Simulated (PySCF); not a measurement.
C4H10Cl2Si (SMILES CCC[SiH2]C(Cl)Cl)

```xyz
17

C    -2.7222    0.1015    0.2439
C    -1.4591    0.1211   -0.6084
C    -0.2012   -0.0129    0.2485
Si    1.3934    0.0075   -0.7715
C     2.8743   -0.1704    0.4515
Cl    2.7422   -1.7022    1.3378
Cl    2.8710    1.1852    1.5969
H    -2.7143    0.9236    0.9563
H    -3.6073    0.1973   -0.3805
H    -2.7931   -0.8317    0.7985
H    -1.4958   -0.6964   -1.3308
H    -1.4166    1.0543   -1.1731
H    -0.1847    0.8003    0.9785
H    -0.2636   -0.9414    0.8217
H     1.6133    1.2771   -1.4680
H     1.5035   -1.1295   -1.6884
H     3.8532   -0.1714   -0.0228
```

Geometry: GFN2-xTB.

Method: PBE0/pcSseg-1, SCF density, gas phase, non-relativistic (PySCF 2.14.0).

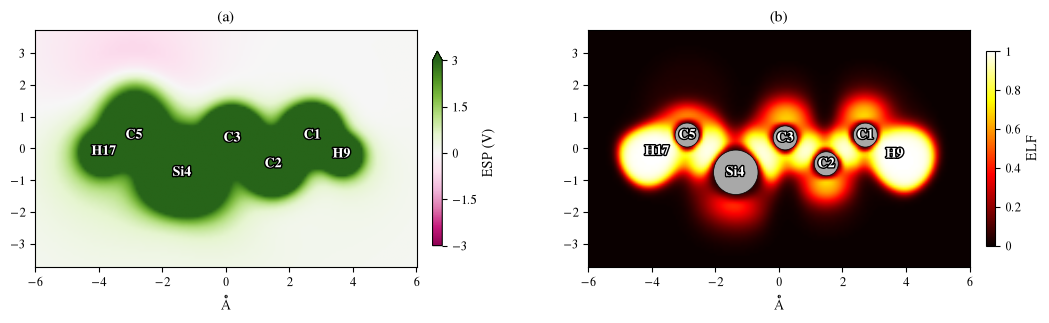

Figure 1. (a) electrostatic potential; (b) ELF on the plane of atoms C3, Si4 and C5. Grey discs cover the atomic cores in the ELF map.

What do the fields say about this system?

Answer.
- The plane passes through C, Si and H nuclei.
- C–C (1.52 Å): the ELF peaks at about 0.95 between the atoms: a covalent bond.
- C–Si (1.89 Å): the ELF peaks at about 0.95 between the atoms (localised, covalent bonding).
- C–H (1.09 Å): the ELF climbs to about 1 towards the hydrogen, as it does in any bond to H; an ordinary covalent bond to hydrogen.
- In this plane, outside the dense part of the molecule, the potential is most negative (−0.7 V) near Cl6, which lies off the plane.

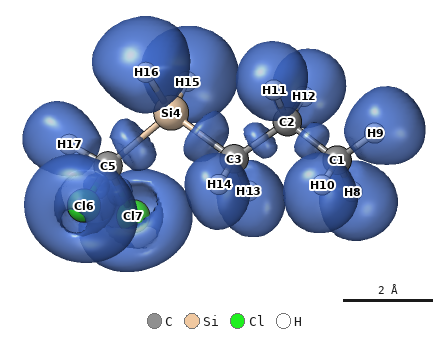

Figure 2. Isosurface of the electron localisation function at 0.8 (blue), seen at an oblique angle. Core shells and regions of very low density are left out.

What do the ELF domains correspond to?

Answer. The ELF exceeds this value in two regions between bonded C–C atoms (shared pairs), two regions between bonded C–Cl atoms (shared pairs), two regions between bonded C–Si atoms (shared pairs), ten regions around hydrogen nuclei and two rings or bowls of non-bonding electrons around Cl.


 C–Cl (1.77 Å): the ELF peaks at about 0.90 between the atoms; a shared electron pair.

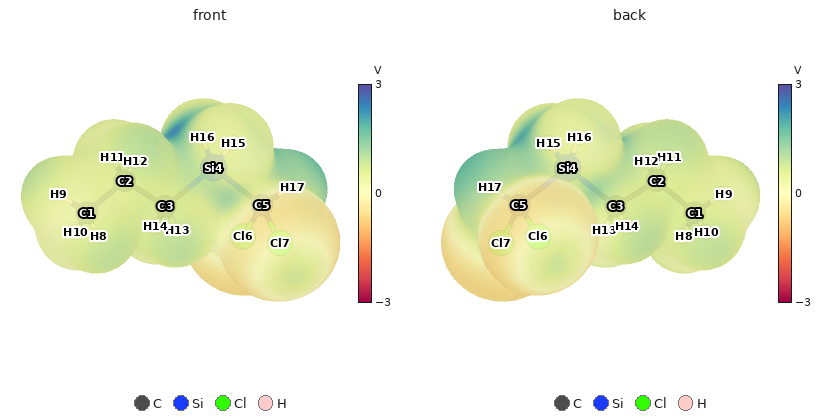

Figure 3. The molecular electrostatic potential painted on the density surface at 0.004 e/bohr³, seen from the front and from behind; the colour scale runs from red (negative) to blue (positive).

Describe the electrostatic potential map.

Answer. The most negative region (about −0.6 V, or −14 kcal/mol for a unit charge) lies over Cl6 and Cl7, the most positive (about +2.1 V, or +48 kcal/mol for a unit charge) over Si4. Cl6 shows a σ-hole: about +0.8 V, or +18 kcal/mol for a unit charge at the tip opposite its bond, against about −0.3 V, or −7 kcal/mol for a unit charge on its flanks. Cl7 shows a σ-hole: about +0.8 V, or +18 kcal/mol for a unit charge at the tip opposite its bond, against about −0.3 V on its flanks.

What dipole moment does the calculation give?

Answer. Its dipole moment is 2.00 D.

The PBE0/pcSseg-1 NMR shielding run behind this (17 atoms in its input) took 64 s on one thread of Arm Neoverse N1, with a peak memory of 0.84 GiB. The host was shared, so the time is rough.
